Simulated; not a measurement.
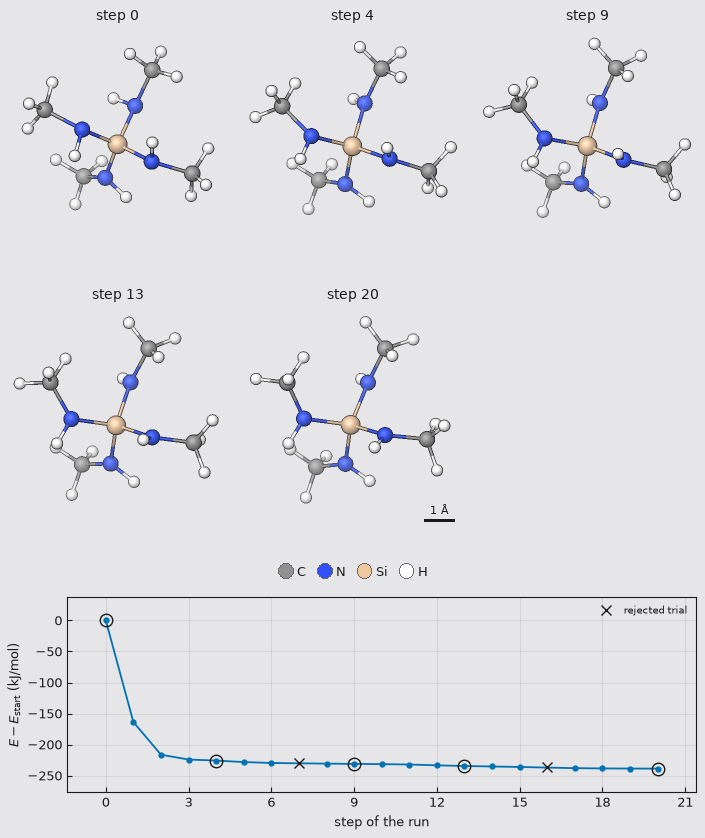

Frames of a relaxation of C4H16N4Si (coarse preliminary run), marked on the history of the run. Style: ball-and-stick. Shown at a tilt.

The start comes from a force field.

These are results of RKS PBE-D4/def2-SVP, not measurements.

Input file:
```yaml
crystal:
  periodic: [false, false, false]
  atoms:
    - {symbol: C, position_ang: [1.724800, -1.959200, -1.483100]}
    - {symbol: N, position_ang: [1.049900, -1.577400, -0.230300]}
    - {symbol: Si, position_ang: [-0.043500, -0.349000, 0.046400]}
    - {symbol: N, position_ang: [-1.358000, -0.714800, -0.675900]}
    - {symbol: C, position_ang: [-2.522400, 0.149700, -1.042400]}
    - {symbol: N, position_ang: [0.585000, 1.096300, -0.488100]}
    - {symbol: C, position_ang: [1.864600, 1.706300, -0.097500]}
    - {symbol: N, position_ang: [-0.188100, -0.301200, 1.685200]}
    - {symbol: C, position_ang: [-0.998800, 0.650200, 2.504600]}
    - {symbol: H, position_ang: [0.934200, -2.135400, -2.243900]}
    - {symbol: H, position_ang: [2.318600, -1.111900, -1.836100]}
    - {symbol: H, position_ang: [2.310400, -2.804000, -1.354400]}
    - {symbol: H, position_ang: [1.734700, -1.441400, 0.451800]}
    - {symbol: H, position_ang: [-1.219200, -1.280100, -1.461700]}
    - {symbol: H, position_ang: [-2.899200, 0.695100, -0.152600]}
    - {symbol: H, position_ang: [-3.354100, -0.396600, -1.399200]}
    - {symbol: H, position_ang: [-2.219300, 0.903900, -1.798500]}
    - {symbol: H, position_ang: [-0.165400, 1.780800, -0.353400]}
    - {symbol: H, position_ang: [1.851300, 1.964000, 0.968600]}
    - {symbol: H, position_ang: [1.940200, 2.643300, -0.665700]}
    - {symbol: H, position_ang: [2.671200, 1.062700, -0.323100]}
    - {symbol: H, position_ang: [-0.528200, -1.286700, 1.911300]}
    - {symbol: H, position_ang: [-0.871700, 0.445300, 3.490600]}
    - {symbol: H, position_ang: [-2.072100, 0.592600, 2.212200]}
    - {symbol: H, position_ang: [-0.618300, 1.643400, 2.315300]}
basis:
  gaussian: {orbitals: def2-SVP}
hamiltonian: {xc: pbe, dispersion: d4}
relax: {f_tol: 0.03, max_steps: 200}
```

Command:
```bash
dft run in.yaml --threads 4 --pin off --events-out ev --progress --plain --max-ram 46080MiB --backend cuda --devices 0, --max-vram 37GiB
```

> Describe the path.

After 18 accepted moves (20 points after the start) the energy has fallen by 238.7 kJ/mol. The largest force component goes from 8.7 to 0.027 eV/Å. The line search rejected the trial steps at points 7, 16 of the run, counted from 0. The largest move after the best rigid fit is that of H10, 1.77 Å. Largest moves by element: H 1.77 Å, N 0.76 Å, C 0.50 Å, Si 0.20 Å. Near-neighbour distances that change, for instance: Si3–N4 1.544 → 1.744 Å, C9–H23 1.015 → 1.118 Å, Si3–N8 1.646 → 1.740 Å, C1–H12 1.036 → 1.119 Å. Among the angles between lasting bonds that change: Si3–N8–H22 102.3° → 117.5°, Si3–N2–H13 104.0° → 116.7°, Si3–N6–H18 105.2° → 117.5°. From step 0 to 4: H atoms move most (0.53 Å), energy −225.8 kJ/mol. From step 4 to 9: H10 moves most (0.41 Å), energy −5.37 kJ/mol. From step 9 to 13: H10 moves most (0.57 Å), energy −3.36 kJ/mol. From step 13 to 20: H10 moves most (0.58 Å), energy −4.23 kJ/mol.

The run behind this (25 atoms in its input) took 42 s (wall time) on one NVIDIA H100 GPU, with 4 threads of AMD EPYC 7R13. The host and GPU were shared, and the program was a development build.
